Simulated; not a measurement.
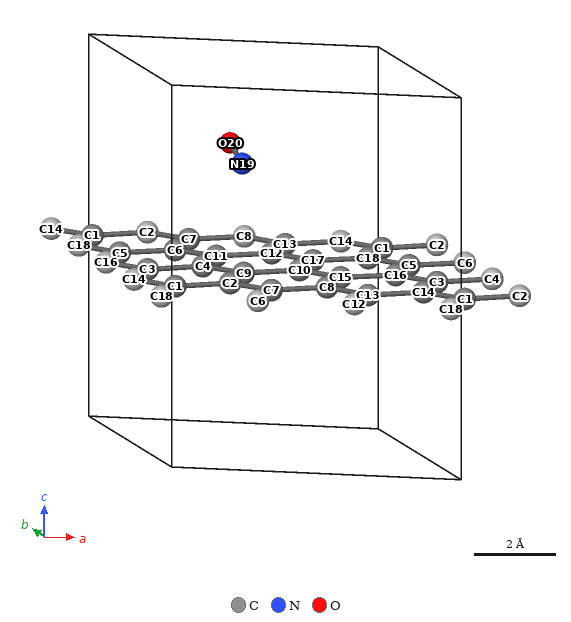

*The starting structure (ball-and-stick view of the cell of the calculation, with the vacuum cut short, seen slightly off an axis; neighbours outside the cell are drawn fainter; atoms are numbered from 1 in the order of the input).*

Near neighbours in the crystal (not all of them lie inside the picture): C has 3 C at 1.41 to 1.44 Å; N has 1 O at 1.14 Å; O has 1 N at 1.14 Å.

**Nudged elastic band, with input and output: C$_{18}$NO (part 1 of 3)**

System: C$_{18}$NO (slab, 20 atoms in the cell).
Method: DFT LDA, scalar-relativistic, plane waves, PAW, spin-polarised.

The run did not end well. One setting was made poor on purpose. It belongs to a series of runs on one base structure; here: band between the two ends. Figures and captions count atoms from 1; the log counts them from 0 in places.

### The input
```yaml
crystal:
  lattice:
    - [7.398, 0.0, 0.0]
    - [-3.699, 6.406856, 0.0]
    - [0.0, 0.0, 13.0]
  atoms:
    - { symbol: C, position: [0.01123806, -0.00398766, 0.07363353] }
    - { symbol: C, position: [0.23288162, 0.10687294, 0.07450935] }
    - { symbol: C, position: [0.01049548, 0.32823979, 0.07362978] }
    - { symbol: C, position: [0.23337385, 0.43932527, 0.07447399] }
    - { symbol: C, position: [0.00969848, 0.66196601, 0.07323031] }
    - { symbol: C, position: [0.23373194, 0.77432428, 0.07291265] }
    - { symbol: C, position: [0.34336042, -0.00561721, 0.07463598] }
    - { symbol: C, position: [0.56757945, 0.10647975, 0.07466624] }
    - { symbol: C, position: [0.34298305, 0.32862672, 0.07489762] }
    - { symbol: C, position: [0.56795391, 0.44109126, 0.07490482] }
    - { symbol: C, position: [0.34377639, 0.66252435, 0.07493794] }
    - { symbol: C, position: [0.5671684, 0.77419222, 0.07495559] }
    - { symbol: C, position: [0.67719868, -0.00394608, 0.07300284] }
    - { symbol: C, position: [0.90124017, 0.10772727, 0.07326758] }
    - { symbol: C, position: [0.67805506, 0.32947967, 0.074526] }
    - { symbol: C, position: [0.89969992, 0.44022872, 0.07363131] }
    - { symbol: C, position: [0.67754729, 0.66142506, 0.07450189] }
    - { symbol: C, position: [0.90043447, 0.77319435, 0.07363387] }
    - { symbol: "N", position: [0.45445388, 0.73728899, 0.24943815], spin: 0.14 }
    - { symbol: O, position: [0.4551082, 0.88509279, 0.27507255], spin: 0.1 }
magnetization:
  spin_polarized: true
basis:
  ecutwfc: 420.0
kpoints:
  mp_grid: { grid: [1, 1, 1] }
hamiltonian:
  xc: lda
scf:
  occupations: { method: gaussian, width: 0.02 }
  lower_state_search: "off"
  max_iter: 72
neb:
  images: 3
  f_tol: 0.05
  max_iterations: 50
  order_check: false
  final_atoms:
    - { symbol: C, position: [-0.00850466, -0.00038714, 0.06915692] }
    - { symbol: C, position: [0.21288899, 0.11056473, 0.06666944] }
    - { symbol: C, position: [-0.01591346, 0.33106933, 0.06903846] }
    - { symbol: C, position: [0.20787122, 0.43903839, 0.09153672] }
    - { symbol: C, position: [-0.00678309, 0.66973401, 0.06923949] }
    - { symbol: C, position: [0.21036791, 0.78168419, 0.07369367] }
    - { symbol: C, position: [0.32292397, 0.00062326, 0.06796977] }
    - { symbol: C, position: [0.54704064, 0.11278852, 0.06713109] }
    - { symbol: C, position: [0.32694238, 0.33189408, 0.07377839] }
    - { symbol: C, position: [0.5421727, 0.43942867, 0.07359981] }
    - { symbol: C, position: [0.31979422, 0.67003498, 0.0993474] }
    - { symbol: C, position: [0.55028978, 0.78676312, 0.09915036] }
    - { symbol: C, position: [0.65990577, 0.0068266, 0.07219977] }
    - { symbol: C, position: [0.87704422, 0.11220992, 0.06875631] }
    - { symbol: C, position: [0.65704492, 0.33290259, 0.06616953] }
    - { symbol: C, position: [0.87852873, 0.44324245, 0.06835295] }
    - { symbol: C, position: [0.66211736, 0.66515244, 0.0917743] }
    - { symbol: C, position: [0.88606455, 0.78189419, 0.06975228] }
    - { symbol: "N", position: [0.62900374, 0.73722779, 0.19066406] }
    - { symbol: O, position: [0.24490377, 0.54360407, 0.18971166] }
```

Hardware: 2 threads of INTEL XEON PLATINUM @ 2.10GHz (Emerald Rapids), 24 GiB of memory available, shared host.

Run as:
```bash
dft run input.yaml --threads 2 --pin off --max-ram 5120MiB --backend cpu --events-out ev --progress --plain --runs-dir out
```

### Output
```
Warning: neb: disabling space-group detection — the band's intermediate images generally break the endpoint symmetry, so no spatial operation reduces the k-mesh or symmetrises the density, except that a semilocal band can use its path's symmetry ahead of convergence; time reversal is kept, so that k and −k are solved as one point where they differ and the mesh holds both, and exact exchange and, on two spinor components, a DFT+U term hold to it where the run has them: on two components no moment then forms, and a state that bears one, which a typed moment (crystal.atoms[].spin; refused beside efield: under a hybrid functional) reaches, can lie lower, under hf by electronvolts; crystal.symmetry.detect: false (a key that needs symmetry detection or time reversal refuses this as the deck is read) with time_reversal: false beside it drops time reversal too
Engine: dft, x86_64-unknown-linux-gnu
Pseudopotentials: kind: paw
Pseudopotential: C, paw, valence charge 4, recommended cutoff 420 eV (normal), C.paw
Pseudopotential: N, paw, valence charge 5, recommended cutoff 420 eV (normal), N.paw
Pseudopotential: O, paw, valence charge 6, recommended cutoff 420 eV (normal), O.paw
Functional definition: SPW92
  exchange = slater_x
  correlation = pw_c
parallel-image band execution: 2 concurrent image workers
NEB image 0
Crystal: 20 atoms, lattice volume = 616.173 Å³
Basis set: ecut = 420 eV, 12055 PW (Γ)
Bands: 62, of which v1, the nominal top of the filled ones, is band 42 counted from 1 (41 counted from 0)
Symmetry: 1 space group operations
k-points: 1
Non-local potential: C, projectors of the file, l = 0: 2, l = 1: 2, l = 2: 1
Non-local potential: N, projectors of the file, l = 0: 2, l = 1: 2, l = 2: 1
Non-local potential: O, projectors of the file, l = 0: 2, l = 1: 2, l = 2: 1
PAW form: soft (Blöchl's): semilocal exchange-correlation on the pseudo side does not see the compensation charge
PAW frozen core: C, regenerated for the run's functional, and the local potential with it (the file was generated under x = pbe(κ = 0.804, μ = 0.2195149727645171), c = pbe(β = 0.06672455060314922))
PAW frozen core: N, regenerated for the run's functional, and the local potential with it (the file was generated under x = pbe(κ = 0.804, μ = 0.2195149727645171), c = pbe(β = 0.06672455060314922))
PAW frozen core: O, regenerated for the run's functional, and the local potential with it (the file was generated under x = pbe(κ = 0.804, μ = 0.2195149727645171), c = pbe(β = 0.06672455060314922))
PAW one-centre angular grid: C, 110 points (default); XC on 64 Gauss nodes
PAW one-centre angular grid: N, 110 points (default); XC on 64 Gauss nodes
PAW one-centre angular grid: O, 110 points (default); XC on 64 Gauss nodes
Starting moments: Σ|m| = 0.24 μB on 2 of 20 sites
Initial wavefunctions: pseudopotential atomic-orbital guess
Functional: x = slater, c = lda
```

Cost: the LDA path search behind this (20 atoms in its input) lasted 12 s of wall time on 2 threads of Intel Xeon Platinum 8581C (Emerald Rapids). The machine was shared, so the time is rough. The program was a development build.
